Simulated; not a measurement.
# Stack of 2H-WSe2 under Zr2CS2 MXene, upper layer turned by 180° in a perpendicular field

What dipole does a perpendicular field induce in the stack of 2H-WSe2 under Zr2CS2 MXene, upper layer turned by 180°? A positive field points along +c.

Program: an electronic-structure code. Level of theory: plane-wave DFT, PBE-D3(BJ), built-in PAW, in the first sound run; inputs show where later runs differ. Results are calculated unless marked as measured.

### Step 1. Set-up

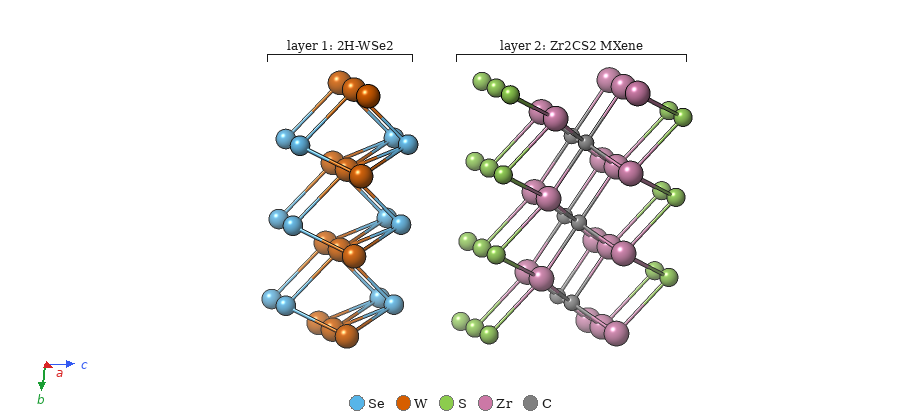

The cell as given, from the side, with the c axis across the page (selenium blue, tungsten orange, sulfur green, zirconium pink, carbon grey). 2×3×1 cells are drawn. Bonds to atoms that aren't drawn are left out. Some periodic images of atoms are drawn too.

The cell holds 8 atoms: 2 Se, 1 W, 2 S, 2 Zr and 1 C. Its edges and angles: a = 3.304 Å, b = 3.304 Å, c = 57.011 Å, α = 90.0°, β = 90.0°, γ = 120.0°. Regions: layer 1: 2H-WSe2, 3 atoms (2 Se and 1 W); layer 2: Zr2CS2 MXene, 5 atoms (2 S, 2 Zr and 1 C). Vacuum lies along c.

### Step 2. Relaxing the slab

The starting cell is a guess, so the in-plane lattice and the atoms are relaxed first, with the slab cut off from its images along the normal.

Contents of input.yaml:

```yaml
crystal:
  lattice:
    - [3.3045, 0.0, 0.0]
    - [-1.65225, 2.8617809468, 0.0]
    - [0.0, 0.0, 57.0106464665]
  atoms:
    - { symbol: Se, position: [0.3333333333, 0.6666666667, 0.3858928352] }
    - { symbol: W, position: [0.0, 0.0, 0.4186967777] }
    - { symbol: Se, position: [0.3333333333, 0.6666666667, 0.4515007201] }
    - { symbol: S, position: [0.0, 0.0, 0.5049994995] }
    - { symbol: Zr, position: [0.6666666667, 0.3333333333, 0.536790009] }
    - { symbol: C, position: [0.3333333333, 0.6666666667, 0.5595533322] }
    - { symbol: Zr, position: [0.0, 0.0, 0.5823166554] }
    - { symbol: S, position: [0.6666666667, 0.3333333333, 0.6141071648] }
  periodic: [true, true, false]
kpoints:
  mp_grid: { grid: [12, 12, 1] }
hamiltonian:
  xc: pbe
  dispersion: d3bj
scf:
  occupations: { method: fermi_dirac, width: 0.05 }
  convergence: { dr2_threshold: 1.0e-09 }
relax:
  f_tol: 0.004
  max_steps: 90
  cell: {}
output:
  write_potential: true
  write_density: true
  volumetric_format: npy
```

Started as:

```console
> dft run input.yaml --threads 4 --pin off --max-ram 6144MiB --backend cpu --events-out ev --progress --plain --runs-dir out
```

Numbers of over 12 decimals in the logs are rounded to 6 here.

Output:

```text
Warning: relax.cell: scf.convergence.dr2_threshold = 1e-9 eV is looser than the 1.5108882616e-10 eV advised for a relaxation that steers and ends on the stress (1e-10 eV for each atom of the cell: 8, times the square of relax.cell.stress_2d_tol = 0.05 N/m over 23.0 Å (the atoms' height at the walk's start and 5 Å past either face), 2.173e-2 GPa, over a crystal's default 0.05). What an SCF threshold leaves in a stress goes as its square root, and in the free energy as the threshold itself, and one threshold admits the most on a small cell: [figures from the program's tests cut] Set scf.convergence.dr2_threshold to 1.5108882616e-10 eV or tighter. [rest of the remark cut]
Engine: dft, aarch64-unknown-linux-gnu
Pseudopotentials: kind: paw
Pseudopotential: Se, paw, valence charge 16, recommended cutoff 420 eV (normal), Se.paw
Pseudopotential: W, paw, valence charge 14, recommended cutoff 420 eV (normal), W.paw
Pseudopotential: S, paw, valence charge 6, recommended cutoff 420 eV (normal), S.paw
Pseudopotential: Zr, paw, valence charge 12, recommended cutoff 420 eV (normal), Zr.paw
Pseudopotential: C, paw, valence charge 4, recommended cutoff 420 eV (normal), C.paw
Functional definition: PBE
  parameter kappa = 0.804
  parameter beta = 0.066725
  exchange = pbe_x(kappa = kappa, mu = beta*pi^2/3)
  correlation = pbe_c(beta = beta)
Crystal: 8 atoms, lattice volume = 539.136 Å³
Basis set: ecut = 420 eV, 10739 PW (Γ), exchange–correlation on 48×48×768 points (8 copies of the dense FFT grid, shifted against one another)
Bands: 52, of which v1, the nominal top of the filled ones, is band 43 counted from 1 (42 counted from 0)
Symmetry: 6 space group operations
Space group: P3m1 (ITA 156), of the structure as read, at distance tolerance 8.1e-5 Å
k-points: 19 of 144 (time reversal used)
Non-local potential: Se, projectors of the file, l = 0: 2, l = 1: 2, l = 2: 3, l = 3: 1
Non-local potential: W, projectors of the file, l = 0: 3, l = 1: 2, l = 2: 2, l = 3: 1
Non-local potential: S, projectors of the file, l = 0: 2, l = 1: 2, l = 2: 2
Non-local potential: Zr, projectors of the file, l = 0: 3, l = 1: 2, l = 2: 2, l = 3: 2
Non-local potential: C, projectors of the file, l = 0: 2, l = 1: 2, l = 2: 1
PAW form: soft (Blöchl's): semilocal exchange-correlation on the pseudo side does not see the compensation charge
PAW one-centre angular grid: Se, 590 points (default); XC on 64 Gauss nodes
PAW one-centre angular grid: W, 590 points (default); XC on 64 Gauss nodes
PAW one-centre angular grid: S, 110 points (default); XC on 64 Gauss nodes
PAW one-centre angular grid: Zr, 590 points (default); XC on 64 Gauss nodes
PAW one-centre angular grid: C, 110 points (default); XC on 64 Gauss nodes
Initial density: superposition of atomic densities (neutral atoms: chi_scale 0, normalization atom), corrected by the library's trained network
Initial wavefunctions: pseudopotential atomic-orbital guess
Functional: x = pbe(κ = 0.804, μ = 0.219515), c = pbe(β = 0.066725)
SCF iter   1: F=—  HF=-31755.191004 eV  |F-HF|=—  |Δ(HF+E_count)|=         —  Δρ=2.68e-3  dr2=7.83e-1  ethr=1.77e-3  ⟨swp⟩=11.7  Hψ=5763  notcnv=0  defer=11
preconditioner: auto → LDOS  [metal: Δε(μ)=0.068 eV  Ē_g=7.418 eV  σ=0.050 eV  W_gap=0.32  n_scr=36 (ndim 8)  ℏωp=10.4 eV  f_vac=0.708  D(μ)=2.17/eV (n_scr^D=14)  β→1.0]
SCF iter   2: F=—  HF=-31763.959962 eV  |F-HF|=—  |Δ(HF+E_count)|=    8.77e0  Δρ=4.16e-2  dr2=9.92e2  ethr=9.10e-4  ⟨swp⟩=5.7  Hψ=2260  notcnv=0  defer=40  recentre
SCF iter   3: F=—  HF=-31755.183126 eV  |F-HF|=—  |Δ(HF+E_count)|=    8.78e0  Δρ=2.02e-3  dr2=6.53e-1  ethr=9.10e-4  ⟨swp⟩=4.3  Hψ=2162  notcnv=0  defer=14
SCF iter   4: F=—  HF=-31755.176790 eV  |F-HF|=—  |Δ(HF+E_count)|=   6.34e-3  Δρ=1.78e-3  dr2=5.74e-1  ethr=7.59e-4  ⟨swp⟩=1.4  Hψ=1248  notcnv=0  defer=15
SCF iter   5: F=—  HF=-31755.162014 eV  |F-HF|=—  |Δ(HF+E_count)|=   1.48e-2  Δρ=9.83e-4  dr2=3.41e-1  ethr=6.68e-4  ⟨swp⟩=1.3  Hψ=1089  notcnv=0  defer=14
SCF iter   6: F=—  HF=-31755.154440 eV  |F-HF|=—  |Δ(HF+E_count)|=   7.57e-3  Δρ=8.00e-4  dr2=4.21e-2  ethr=3.96e-4  ⟨swp⟩=2.3  Hψ=1107  notcnv=0  defer=22
SCF iter   7: F=—  HF=-31755.152174 eV  |F-HF|=—  |Δ(HF+E_count)|=   2.27e-3  Δρ=3.97e-4  dr2=2.83e-2  ethr=4.90e-5  ⟨swp⟩=2.0  Hψ=1525  notcnv=0  defer=40
SCF iter   8: F=—  HF=-31755.151486 eV  |F-HF|=—  |Δ(HF+E_count)|=   6.88e-4  Δρ=2.48e-4  dr2=1.96e-3  ethr=3.29e-5  ⟨swp⟩=1.7  Hψ=986  notcnv=0  defer=40
SCF iter   9: F=—  HF=-31755.151535 eV  |F-HF|=—  |Δ(HF+E_count)|=   4.87e-5  Δρ=1.37e-4  dr2=7.79e-3  ethr=2.28e-6  ⟨swp⟩=2.7  Hψ=1334  notcnv=0  defer=40
SCF iter  10: F=—  HF=-31755.151403 eV  |F-HF|=—  |Δ(HF+E_count)|=   1.32e-4  Δρ=3.75e-5  dr2=1.55e-4  ethr=2.28e-6  ⟨swp⟩=1.3  Hψ=978  notcnv=0  defer=40
SCF iter  11: F=—  HF=-31755.151421 eV  |F-HF|=—  |Δ(HF+E_count)|=   1.78e-5  Δρ=2.89e-5  dr2=1.38e-5  ethr=1.80e-7  ⟨swp⟩=2.7  Hψ=1426  notcnv=0  defer=40
SCF iter  12: F=—  HF=-31755.151412 eV  |F-HF|=—  |Δ(HF+E_count)|=   9.11e-6  Δρ=2.33e-5  dr2=3.99e-5  ethr=1.60e-8  ⟨swp⟩=3.1  Hψ=1725  notcnv=0  defer=40
SCF iter  13: F=—  HF=-31755.151418 eV  |F-HF|=—  |Δ(HF+E_count)|=   6.25e-6  Δρ=8.24e-6  dr2=2.27e-6  ethr=1.60e-8  ⟨swp⟩=1.7  Hψ=1079  notcnv=0  defer=40
SCF iter  14: F=—  HF=-31755.151424 eV  |F-HF|=—  |Δ(HF+E_count)|=   6.01e-6  Δρ=1.57e-6  dr2=7.47e-8  ethr=2.64e-9  ⟨swp⟩=2.9  Hψ=1538  notcnv=0  defer=40
SCF iter  15: F=—  HF=-31755.151424 eV  |F-HF|=—  |Δ(HF+E_count)|=   1.08e-8  Δρ=5.65e-7  dr2=8.02e-9  ethr=8.69e-11  ⟨swp⟩=3.1  Hψ=1856  notcnv=0  defer=40
SCF iter  16: F=-31755.151424 eV  HF=-31755.151424 eV  |F-HF|=7.46e-10  |Δ(HF+E_count)|=   2.03e-9  Δρ=1.69e-7  dr2=5.27e-10  ethr=1.16e-12  ⟨swp⟩=11.1  Hψ=8773  notcnv=0
SCF 1 converged in 16 iterations: F = -31755.151424 eV  dr2 = 5.27e-10
  greatest PAW one-centre occupation: 1.000 electrons in one spin orbital (limit 2), on the Se atom at site 2 (counted from 0), in its partial waves of l = 2
relax step   1: F+E_penalty+E_count = -31755.15142405 eV  Δ(F+E_penalty+E_count) = +0.000e0 eV  max|allowed force component| = 2.569e0 eV/Å  Δτ_max = 0.0000 Å  P = -0.434 N/m  Ω = 539.136 Å³  fix = [c, alpha, beta]  reactions: c -0.000 N/m  (16 SCF iters, accepted)
Crystal: 8 atoms, lattice volume = 540.817 Å³
Initial density: handed on by an earlier stage of this run
Initial wavefunctions: those handed on with the density
iter 1 solved again at ethr=6.88e-4 eV; its pass at ethr=3.10e-3 eV (dr2=5.91e-1 eV) is discarded
[...]
relax step   5: F+E_penalty+E_count = -31756.13380720 eV  Δ(F+E_penalty+E_count) = -2.043e-3 eV  max|allowed force component| = 1.014e-1 eV/Å  Δτ_max = 0.0097 Å  P = -0.186 N/m  Ω = 564.521 Å³  energy of the carried Pulay correction = -2.163e-3 eV  fix = [c, alpha, beta]  reactions: c -0.000 N/m  (9 SCF iters, accepted)
[...]
relax step   6: F+E_penalty+E_count = -31756.15392684 eV  Δ(F+E_penalty+E_count) = -2.012e-2 eV  max|allowed force component| = 1.054e-1 eV/Å  Δτ_max = 0.1930 Å  P = -0.254 N/m  Ω = 564.729 Å³  energy of the carried Pulay correction = -2.180e-3 eV  fix = [c, alpha, beta]  reactions: c -0.000 N/m  (12 SCF iters, accepted)
[...]
relax step   7: F+E_penalty+E_count = -31756.15515470 eV  Δ(F+E_penalty+E_count) = -1.228e-3 eV  max|allowed force component| = 6.938e-2 eV/Å  Δτ_max = 0.0334 Å  P = -0.010 N/m  Ω = 565.043 Å³  energy of the carried Pulay correction = -2.207e-3 eV  fix = [c, alpha, beta]  reactions: c -0.000 N/m  (10 SCF iters, accepted)
[...]
relax step   8: F+E_penalty+E_count = -31756.15555806 eV  Δ(F+E_penalty+E_count) = -4.034e-4 eV  max|allowed force component| = 1.118e-2 eV/Å  Δτ_max = 0.0109 Å  P = -0.012 N/m  Ω = 564.916 Å³  energy of the carried Pulay correction = -2.196e-3 eV  fix = [c, alpha, beta]  reactions: c -0.000 N/m  (9 SCF iters, accepted)
[...]
relax step   9: F+E_penalty+E_count = -31756.15556398 eV  Δ(F+E_penalty+E_count) = -5.922e-6 eV  max|allowed force component| = 2.571e-3 eV/Å  Δτ_max = 0.0026 Å  P = -0.002 N/m  Ω = 564.944 Å³  energy of the carried Pulay correction = -2.198e-3 eV  fix = [c, alpha, beta]  reactions: c -0.000 N/m  (8 SCF iters, accepted)
Initial wavefunctions: pseudopotential atomic-orbital guess (no wavefunctions were taken with the density)
iter 1 solved again at ethr=2.74e-7 eV; its pass at ethr=3.10e-3 eV (dr2=2.35e-4 eV) is discarded
SCF iter   1: F=—  HF=-31756.148115 eV  |F-HF|=—  |Δ(HF+E_count)|=         —  Δρ=2.82e-4  dr2=1.31e-5  ethr=2.74e-7  ⟨swp⟩=6.1  Hψ=9712  notcnv=0
preconditioner: auto → LDOS  [insulator: Δε(μ)=0.181 eV  Ē_g=7.769 eV  σ=0.050 eV  W_gap=0.72  n_scr=36 (ndim 8)  ℏωp=10.1 eV  f_vac=0.728  D(μ)=0.70/eV (n_scr^D=8)  ε∞_Penn≈2.7  β→1.0]
SCF iter   2: F=—  HF=-31756.158400 eV  |F-HF|=—  |Δ(HF+E_count)|=   1.03e-2  Δρ=2.39e-5  dr2=9.12e-6  ethr=1.53e-8  ⟨swp⟩=4.7  Hψ=2662  notcnv=0
SCF iter   3: F=—  HF=-31756.158352 eV  |F-HF|=—  |Δ(HF+E_count)|=   4.74e-5  Δρ=2.14e-5  dr2=9.25e-6  ethr=1.06e-8  ⟨swp⟩=3.0  Hψ=1566  notcnv=0
SCF iter   4: F=—  HF=-31756.158396 eV  |F-HF|=—  |Δ(HF+E_count)|=   4.37e-5  Δρ=1.01e-5  dr2=1.47e-6  ethr=1.06e-8  ⟨swp⟩=2.6  Hψ=1323  notcnv=0
SCF iter   5: F=—  HF=-31756.158409 eV  |F-HF|=—  |Δ(HF+E_count)|=   1.34e-5  Δρ=2.66e-6  dr2=2.95e-7  ethr=1.70e-9  ⟨swp⟩=3.2  Hψ=1749  notcnv=0
SCF iter   6: F=—  HF=-31756.158411 eV  |F-HF|=—  |Δ(HF+E_count)|=   1.28e-6  Δρ=9.99e-7  dr2=3.85e-8  ethr=3.43e-10  ⟨swp⟩=2.9  Hψ=1537  notcnv=0
SCF iter   7: F=—  HF=-31756.158411 eV  |F-HF|=—  |Δ(HF+E_count)|=   5.56e-7  Δρ=5.02e-7  dr2=4.52e-9  ethr=4.48e-11  ⟨swp⟩=3.1  Hψ=1760  notcnv=0
SCF iter   8: F=-31756.158411 eV  HF=-31756.158411 eV  |F-HF|=1.42e-8  |Δ(HF+E_count)|=   9.00e-8  Δρ=1.60e-7  dr2=2.29e-10  ethr=1.16e-12  ⟨swp⟩=14.2  Hψ=9037  notcnv=0
SCF 10 converged in 8 iterations: F = -31756.158411 eV  dr2 = 2.29e-10
relax step  10: F+E_penalty+E_count = -31756.15841122 eV  Δ(F+E_penalty+E_count) = -2.847e-3 eV  max|allowed force component| = 1.941e-3 eV/Å  Δτ_max = 0.0000 Å  P = +0.038 N/m  Ω = 564.944 Å³  fix = [c, alpha, beta]  reactions: c +0.000 N/m  stress off target by 3.78e-2 N/m on what of the cell is left free  SCF on the basis re-selected at this cell (its energy is not comparable with the rows above)  (8 SCF iters)
basis re-selected at this cell: Δ(F+E_penalty+E_count) = -2.847e-3 eV, ΔP = +0.040 N/m vs the last step (what re-selecting the basis moved, of the pressure what is left beyond the Pulay correction that the steps carried, after the strain that the cell walked since its last selection, with what the two solves' SCF thresholds leave and, on support functions, any second-order correction that the steps lacked; it is no m [...]
WARN: The output density's exchange-correlation potential varies sharply where the density is thin. Do not read a vacuum level from v_tot or v_xc, or from such a field of the output density. On a cell that repeats whose density bears no net charge and no dipole along the vacuum's axis use v_es (v_loc + v_h of the components); under efield.dipole_correction with no amplitude use v_es + v_field, which holds any externa [...]
SCF converged after 8 iterations
Free energy (F): -31756.158411 eV
Harris-Foulkes:  -31756.158411 eV  (|F-HF|=1.42e-8)
Internal energy: -31756.151733 eV  (E = F + TS)
E sigma→0 (E₀):  -31756.155072 eV
Entropy (-TS):   -0.006678 eV (-0.835 meV/atom)
Fermi energy:    -5.650523 eV
--- Per-component energies (eV) ---
  E_band       = -2531.453543
  E_kinetic    = 1660.132003
  E_local      = -656469.189587  (includes V_loc(G=0)·N_el)
  E_nonlocal   = -949.910729
  E_hartree    = 327073.828969
  E_xc         = -1044.955297
  E_vxc        = -1056.754306  (∫ρ·V_xc dr)
  E_paw        = -19591.900364  (= ΣΔE_a)
  E_vpaw       = 136.610321  (= ΣTr[D̂ρ^β])
  E_aug_tail   = -0.001185  (compensation charges beyond the density's cutoff)
  E_ewald      = 317568.801672
  E_disp       = -2.957215  (pairwise vdW)
  E_smearing   = -0.006678  (= −TS)
  E_closure    = 0.000000  (closes the sum)
  Σ components = -31756.158411   (vs F -31756.158411, Δ=0.00e0)
--- Forces (eV/Å), atoms counted from 1 ---
  atom   1  Se    -0.00000000     0.00000000     0.00046651
  atom   2  W      0.00000000    -0.00000000    -0.00194144
  atom   3  Se     0.00000000     0.00000000     0.00142200
  atom   4  S      0.00000000     0.00000000    -0.00144656
  atom   5  Zr     0.00000000    -0.00000000     0.00088694
  atom   6  C      0.00000000     0.00000000     0.00085304
  atom   7  Zr     0.00000000     0.00000000    -0.00189939
  atom   8  S      0.00000000    -0.00000000     0.00165885
  max |Σ_I F_I| component: 4.61e-8 eV/Å
--- 2D stress c σ (N/m, compression-positive) ---
        0.037762      -0.000000      -0.000000
       -0.000000       0.037762      -0.000000
       -0.000000      -0.000000       0.000000
  P = ½ c Tr σ = 0.0378 N/m
--- Band table (eV; the first three rows and the last of 19) ---
  k-point 0: bands = [... 39 lower, -6.3391, -5.4607, -5.1663, -5.1663, -4.2303, -4.2303, -4.0582, -2.9723, ... 5 higher]
  k-point 1: bands = [... 39 lower, -6.1797, -5.8906, -5.5566, -5.5292, -4.3445, -3.8913, -3.7652, -3.1792, ... 5 higher]
  k-point 2: bands = [... 39 lower, -6.8215, -6.2253, -5.9867, -5.9633, -4.8155, -3.5608, -3.4570, -3.3902, ... 5 higher]
  k-point 18: bands = [... 39 lower, -7.7884, -7.7851, -7.7671, -5.7377, -4.4403, -3.0971, -2.8575, -2.8484, ... 5 higher]
  the weakly bound empty levels are not read free of the cell's end (no_gap_told)
--- Relaxed structure (9 steps of the walk, 9 accepted, 1 SCFs on fresh bases) ---
  F+E_penalty+E_count = -31756.15841122 eV   max|allowed force component| = 1.941e-3 eV/Å   (the final SCF, on the basis selected at the relaxed cell)
  cell:  # Å, volume = 564.9443 Å³
    - [3.382669, 0, 0]
    - [-1.691335, 2.929477, 0]
    - [0, 0, 57.0106464665]
  atoms:
    - { symbol: Se, position: [0.333333, 0.666667, 0.397201] }
    - { symbol: W, position: [5.2386140399209425e-18, -3.238150488543893e-17, 0.426134] }
    - { symbol: Se, position: [0.333333, 0.666667, 0.454923] }
    - { symbol: S, position: [-2.3010329005295042e-17, -3.23815048854389e-17, 0.503588] }
    - { symbol: Zr, position: [0.666667, 0.333333, 0.531760] }
    - { symbol: C, position: [0.333333, 0.666667, 0.555019] }
    - { symbol: Zr, position: [-3.032344838905339e-17, -3.238150488543895e-17, 0.578614] }
    - { symbol: S, position: [0.666667, 0.333333, 0.606618] }
```

Elapsed: 2.5 min, on 4 threads of Arm Neoverse V2, shared host; peak memory 1.3 GiB; 9.6 min of CPU time.

Relaxation path:

```tsv
step	energy less that of the first step (eV)	largest force component (eV/Å)	volume (Å³)
1	0.0000	2.5689	539.14
2	-0.8110	0.3892	540.82
3	-0.8649	0.9315	572.41
4	-0.9803	0.1043	564.45
5	-0.9824	0.1014	564.52
6	-1.0025	0.1054	564.73
7	-1.0037	0.0694	565.04
8	-1.0041	0.0112	564.92
9	-1.0041	0.0026	564.94
10*	-1.0070	0.0019	564.94
```

Relaxation steps marked * repeat the geometry before them on a plane-wave basis chosen anew for their cell, so energy and pressure can jump there.

Forces are held to the 6 operations that the run works with; a distortion that breaks them can't arise in this run.

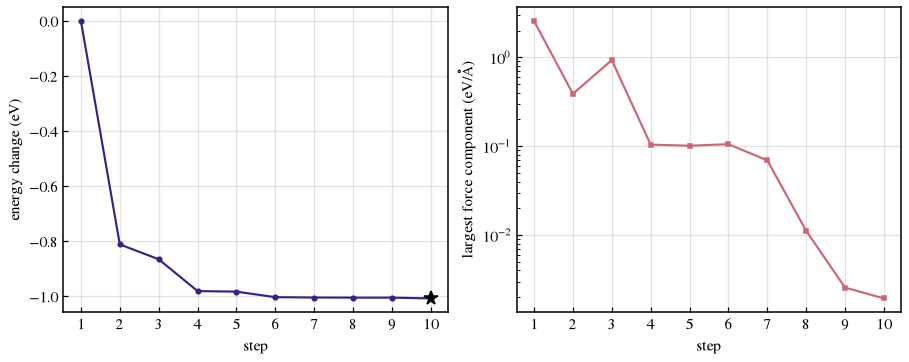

Energy and largest force along the relaxation. Stars mark steps on a basis chosen anew.

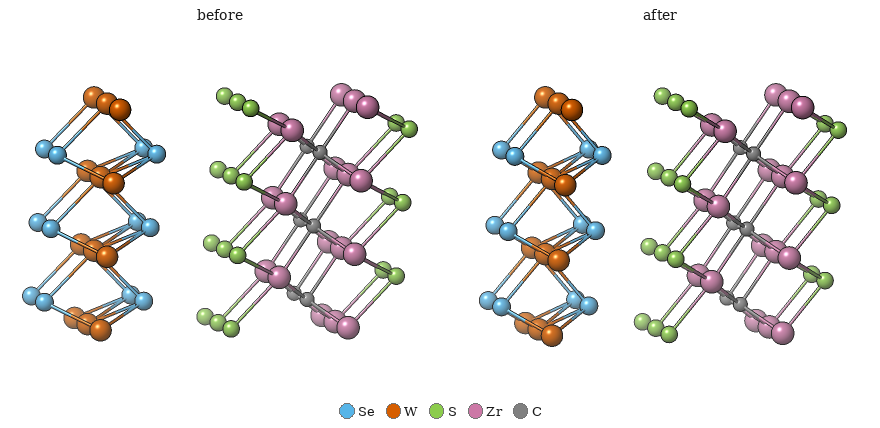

The structure before and after the relaxation, drawn at the same scale. Bonds to atoms that aren't drawn are left out.

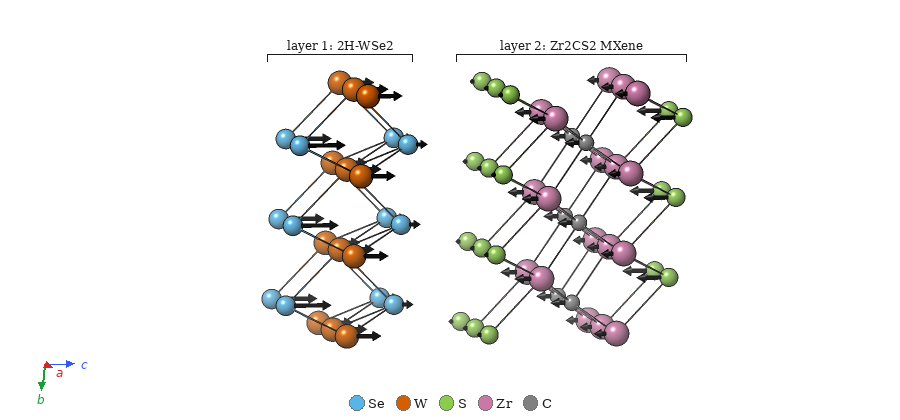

Displacements in the relaxation, exaggerated, measured against the changing cell; the longest in the cell stands for 0.64 Å. Bonds to atoms that aren't drawn are left out. 2×3×1 cells are drawn. Some periodic images of atoms are drawn too.

```tsv
cell as run	before	after	change
a (Å)	3.304	3.383	+2.4 %
b (Å)	3.304	3.383	+2.4 %
```

The atoms that moved most (Å, along periodic axes as changes of fractional coordinates times the final cell, across vacuum about the mean position):

```tsv
atom	dx	dy	dz	length
Se1	0.000	0.000	0.645	0.645
S8	0.000	0.000	-0.427	0.427
W2	0.000	0.000	0.424	0.424
Zr5	0.000	0.000	-0.287	0.287
C6	0.000	0.000	-0.258	0.258
Zr7	0.000	0.000	-0.211	0.211
Se3	0.000	0.000	0.195	0.195
S4	0.000	0.000	-0.080	0.080
```

Numbers from this step:

| Quantity | Value |
| --- | --- |
| energy at zero smearing | -31756.1551 eV |

The lattice constant a goes from 3.304 to 3.383 Å.

[end of part 1 of 4]

[Logs are printed without paths, hosts, clocks, repeated set-up lines and the standing remarks that a program may print on its own settings, such as how far it seeks lower states.]

[Hosts, paths, dates, database ids (printed as entryN), source tags and the programs' standing remarks are cut or masked in the printed files.]

[Maps of the electrostatic potential energy from the program leave out the sawtooth potential of an applied field or a dipole correction, so their vacuum need not be flat; planar profiles and work functions include it.]
